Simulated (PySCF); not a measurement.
Spin–spin coupling calculation of C₅H₁₀GaN

The run: spin–spin coupling calculation of C₅H₁₀GaN. Method and program: X3LYP/def2-SVPD indirect spin-spin coupling, non-relativistic, gas phase (PySCF 2.14.0).

The geometry comes from this level: GFN2-xTB. It belongs to a series of runs on one base structure; here: X3LYP/def2-SVPD; aux def2-universal-jkfit. Figures and captions count atoms from 1; the log counts them from 0 in places.

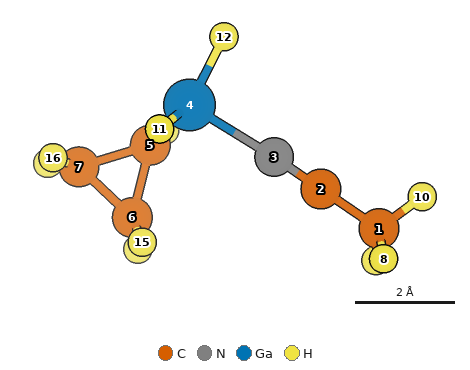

*The input geometry (ball-and-stick view, seen at a tilt; atoms are numbered from 1 in the order of the input). Sticks mark near contacts.*

Bond lengths as drawn: C–C 1.42 to 1.51 Å, C–Ga 2.00 Å, C–H 1.08 to 1.09 Å, C–N 1.15 Å, Ga–H 1.54 to 1.55 Å and Ga–N 2.02 Å.

## Input
```
{"job": {"kind": "j", "xc": "X3LYP", "basis": "def2-SVPD", "scf": {"aux": "def2-universal-jkfit"}}, "charge": 0, "multiplicity": 1}
C      3.526496     0.437509     0.093994
C      2.172744     0.479996    -0.347637
N      1.083548     0.519608    -0.707836
Ga    -0.872160     0.339945    -1.162112
C     -1.486549    -0.892519     0.285800
C     -1.385055    -0.335260     1.688577
C     -2.721144    -0.460259     1.045781
H      3.855490     1.442015     0.360599
H      3.605693    -0.212967     0.965261
H      4.158655     0.050473    -0.705235
H     -1.216558     1.829244    -0.952047
H     -0.622831    -0.109998    -2.619321
H     -1.364405    -1.975069     0.225996
H     -1.141786    -1.004002     2.503705
H     -0.983867     0.666785     1.812036
H     -3.216377     0.455976     0.739444
H     -3.398891    -1.219446     1.412546
```

The first line tells a small driver script what to run in PySCF; the rest is the geometry in Å.

Command:
```bash
OMP_NUM_THREADS=1 python <driver script> task.json out
```

## What the program printed
```
final grid: 134048 points
cycle   1  E = -2175.4027136131  dE =  2.577e-01  |g| = 7.145e-01  |ddm| = 6.712e+00
cycle   2  E = -2175.2076875012  dE =  1.950e-01  |g| = 1.214e+00  |ddm| = 2.433e+00
cycle   3  E = -2175.4889298483  dE = -2.812e-01  |g| = 2.857e-01  |ddm| = 1.577e+00
cycle   4  E = -2175.5045478409  dE = -1.562e-02  |g| = 6.387e-02  |ddm| = 3.229e-01
cycle   5  E = -2175.5053691545  dE = -8.213e-04  |g| = 1.643e-02  |ddm| = 1.021e-01
cycle   6  E = -2175.5054361611  dE = -6.701e-05  |g| = 5.214e-03  |ddm| = 3.074e-02
cycle   7  E = -2175.5054425576  dE = -6.396e-06  |g| = 9.664e-04  |ddm| = 9.348e-03
cycle   8  E = -2175.5054427742  dE = -2.167e-07  |g| = 2.106e-04  |ddm| = 1.711e-03
cycle   9  E = -2175.5054427852  dE = -1.093e-08  |g| = 5.732e-05  |ddm| = 4.774e-04
cycle  10  E = -2175.5054427859  dE = -7.540e-10  |g| = 1.797e-05  |ddm| = 1.474e-04
converged SCF energy = -2175.5054427859

Indirect spin-spin couplings (Hz)
  i      j    bonds     total        FC       PSO       DSO        SD
  0 C    1 C    1    159.665   161.337    -1.895     0.223         -
  0 C    2 N    2      1.749     1.499     0.293     0.056    -0.099
  0 C    4 C    4     -0.819    -0.803     0.005    -0.020         -
  0 C    7 H    1    172.938   171.349     0.985     0.604         -
  0 C    8 H    1    173.309   171.724     0.977     0.608         -
  0 C    9 H    1    173.199   171.608     0.987     0.603         -
  0 C   10 H    4     -0.965    -0.869     0.096    -0.192         -
  0 C   11 H    4     -0.934    -0.849     0.094    -0.179         -
  1 C    2 N    1    -93.573   -86.918    -0.885    -0.055    -5.715
  1 C    4 C    3      3.724     3.791    -0.040    -0.027         -
  1 C    5 C    4     -0.229    -0.221    -0.010     0.003         -
  1 C    6 C    4      0.438     0.487     0.013    -0.062         -
  1 C    7 H    2    -16.514   -16.380    -0.052    -0.082         -
  1 C    8 H    2    -16.017   -15.887    -0.056    -0.075         -
  1 C    9 H    2    -16.548   -16.411    -0.056    -0.082         -
  1 C   10 H    3      6.120     6.110     0.341    -0.331         -
  1 C   11 H    3      5.783     5.775     0.314    -0.306         -
  1 C   16 H    5      0.214     0.309     0.151    -0.245         -
  2 N    4 C    2     -2.826    -2.921     0.053    -0.009     0.052
  2 N    5 C    3     -0.922    -0.922     0.012    -0.016     0.004
  2 N    6 C    3     -2.512    -2.538    -0.003     0.025     0.003
  2 N    7 H    3     -4.655    -4.588    -0.255     0.150     0.038
  2 N    8 H    3     -4.884    -4.811    -0.256     0.150     0.034
  2 N    9 H    3     -4.692    -4.623    -0.256     0.150     0.037
  2 N   10 H    2     -4.653    -4.609     0.021    -0.009    -0.056
  2 N   11 H    2     -5.505    -5.457     0.019    -0.016    -0.051
  2 N   12 H    3      0.217     0.201    -0.023     0.020     0.019
  2 N   16 H    4     -0.910    -0.963    -0.072     0.120     0.006
  4 C    5 C    1     30.601    31.015    -0.677     0.264         -
  4 C    6 C    1     32.954    33.411    -0.716     0.259         -
  4 C    7 H    5      0.632     0.687     0.078    -0.133         -
  4 C    8 H    5      2.232     2.216    -0.006     0.022         -
  4 C    9 H    5      0.394     0.446     0.066    -0.118         -
  4 C   10 H    2     13.964    14.564     0.009    -0.609         -
  4 C   11 H    2     20.114    20.935    -0.050    -0.772         -
  4 C   12 H    1    198.160   195.947     0.925     1.287         -
  4 C   13 H    2     -3.804    -4.008     0.355    -0.151         -
  4 C   14 H    2     -1.681    -2.005     0.371    -0.047         -
  4 C   15 H    2     -2.033    -2.323     0.361    -0.071         -
  4 C   16 H    2     -3.877    -4.061     0.343    -0.158         -
  5 C    6 C    1     44.601    45.166    -0.776     0.211         -
  5 C   10 H    3      1.286     1.281     0.037    -0.031         -
  5 C   11 H    3      4.227     4.836     0.135    -0.743         -
  5 C   12 H    2     -4.527    -4.676     0.275    -0.126         -
  5 C   13 H    1    205.755   204.029     0.800     0.926         -
  5 C   14 H    1    202.958   201.168     0.770     1.020         -
  5 C   15 H    2     -4.438    -4.536     0.318    -0.221         -
  5 C   16 H    2     -3.668    -3.698     0.321    -0.292         -
  6 C   10 H    3      2.874     2.848     0.027    -0.002         -
  6 C   11 H    3     -0.651    -0.155     0.102    -0.598         -
  6 C   12 H    2     -4.901    -5.038     0.268    -0.131         -
  6 C   13 H    2     -3.927    -3.961     0.325    -0.291         -
  6 C   14 H    2     -4.421    -4.533     0.321    -0.208         -
  6 C   15 H    1    207.926   206.234     0.721     0.972         -
  6 C   16 H    1    208.134   206.464     0.773     0.897         -
  7 H    8 H    2    -15.533   -15.002     2.328    -2.860         -
  7 H    9 H    2    -15.546   -15.013     2.337    -2.870         -
  7 H   10 H    5      2.503     2.567     0.197    -0.261         -
  7 H   11 H    5      0.549     0.903     0.469    -0.823         -
  7 H   12 H    6     -0.231    -0.012     0.424    -0.643         -
  7 H   15 H    7     -0.222    -0.000     0.286    -0.508         -
  7 H   16 H    7     -0.204     0.012     0.424    -0.640         -
  8 H    9 H    2    -15.518   -14.988     2.330    -2.860         -
  8 H   14 H    7      0.207     0.058    -0.224     0.372         -
  8 H   15 H    7     -0.180     0.037     0.309    -0.526         -
  9 H   10 H    5      0.684     1.102     0.471    -0.889         -
  9 H   11 H    5      2.745     2.759     0.178    -0.192         -
  9 H   15 H    7     -0.289     0.021     0.411    -0.721         -
  9 H   16 H    7     -0.174     0.054     0.428    -0.655         -
 10 H   11 H    2      7.573    12.075     0.550    -5.053         -
 10 H   12 H    3      1.563     4.033     0.983    -3.453         -
 10 H   13 H    4     -0.708    -0.124     0.809    -1.394         -
 10 H   14 H    4      0.845     0.004    -0.692     1.533         -
 10 H   15 H    4      1.004     0.040    -0.722     1.686         -
 10 H   16 H    4     -0.644    -0.126     0.782    -1.300         -
 11 H   12 H    3     -1.385    -0.488     0.178    -1.075         -
 11 H   14 H    4     -1.682     0.846     0.536    -3.064         -
 11 H   15 H    4     -1.215     0.652     0.309    -2.176         -
 11 H   16 H    4     -0.878     0.215     0.602    -1.695         -
 12 H   13 H    3      7.118     6.734     0.239     0.145         -
 12 H   14 H    3      4.614     5.044     1.939    -2.368         -
 12 H   15 H    3      4.452     4.900     1.958    -2.407         -
 12 H   16 H    3      7.324     6.942     0.237     0.146         -
 13 H   14 H    2     -5.409    -5.196     2.277    -2.490         -
 13 H   15 H    3      2.528     3.083     1.977    -2.531         -
 13 H   16 H    3      5.942     5.830     0.395    -0.283         -
 14 H   15 H    3      5.961     5.518     0.235     0.208         -
 14 H   16 H    3      2.654     3.201     1.963    -2.510         -
 15 H   16 H    2     -5.940    -5.668     2.348    -2.621         -
```

## Key numbers

```json
{"quantity": "outcome", "value": "converged"}
{"quantity": "total energy", "value": "−2175.505443 hartree"}
{"quantity": "HOMO", "value": "−6.45 eV"}
{"quantity": "LUMO", "value": "−0.74 eV"}
{"quantity": "dipole moment", "value": "7.52 D"}
{"quantity": "hardware", "value": "1 CPU thread, shared host"}
{"quantity": "wall time", "value": "63 s"}
{"quantity": "peak memory", "value": "0.96 GiB"}
```

## Notes

Settings chosen away from the usual ones: X3LYP/def2-SVPD; aux def2-universal-jkfit. Spin–orbit coupling is left out, which matters for the heavy atoms.

Hardware used: one thread of Intel Xeon Platinum 8488C. The machine was shared with other jobs.
